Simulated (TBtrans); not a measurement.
# Eigenchannels: alkanediamine-2 between two Li chains

The transmission of alkanediamine-2 between two Li chains is taken apart here into eigenchannels, independent ways through the junction (PBE in SIESTA and TBtrans, DZP basis). They are numbered by size at each energy, so that one number can stand for different waves at different energies. Both spins are treated alike.

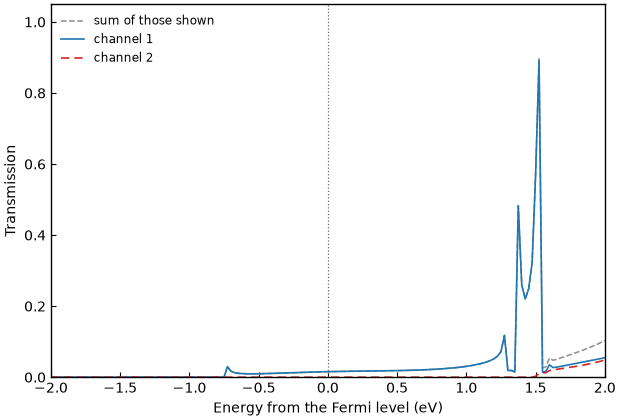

At the Fermi level channel 1, channel 2 and channel 3 pass 0.02, 0.00 and 0.00 of an electron wave for each spin; at low temperature practically all the current takes one of them.

Values given without a source come from calculations.

Run time: 0.78 s on 4 MPI ranks of Arm Neoverse V1, shared host (TBtrans, transmission, PBE, Li5H4CN, 22 atoms, k-mesh 1×1×2, basis DZP, transverse mesh 1×1). The earlier runs whose files it reads are not counted.
